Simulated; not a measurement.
```sh
dft run in.yaml --threads 2 --pin off --events-out ev --progress --plain --max-ram 4352MiB
```

```yaml
crystal:
  periodic: [false, false, false]
  atoms:
    - {symbol: F, position_ang: [-1.447667, 1.406087, -0.134277]}
    - {symbol: Si, position_ang: [-0.178691, 0.487061, -0.396707]}
    - {symbol: C, position_ang: [0.202869, -0.759195, 0.677664]}
    - {symbol: Cl, position_ang: [1.558118, -1.757256, 0.416473]}
    - {symbol: H, position_ang: [0.468455, 0.955470, -1.644410]}
    - {symbol: H, position_ang: [2.335996, -1.545054, -0.665199]}
basis:
  gaussian: {orbitals: def2-TZVPP}
hamiltonian: {xc: r2scan, dispersion: d4}
```

Work out the structure from the coordinates.

It has 6 atoms: 1 carbon, 2 hydrogen, 1 chlorine, 1 fluorine and 1 silicon (CH₂ClFSi). The point group is Cs. All atoms lie on one plane. Coordination: 1 Si trigonal planar; 1 C bent; 1 Cl bent.

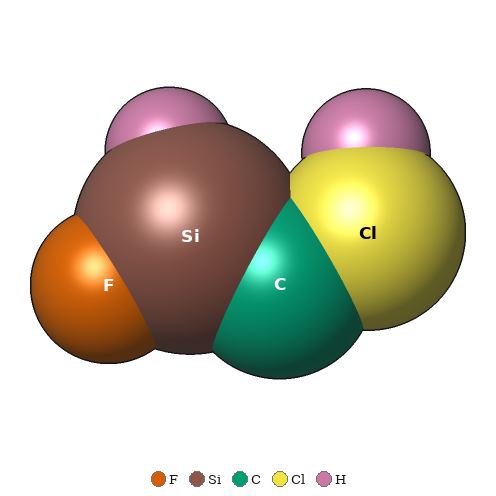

The r2SCAN-D4/def2-TZVPP run behind this (6 atoms in its input) needed 3 s on 2 threads of Arm Neoverse V2. The host was shared, and the program was a development build.
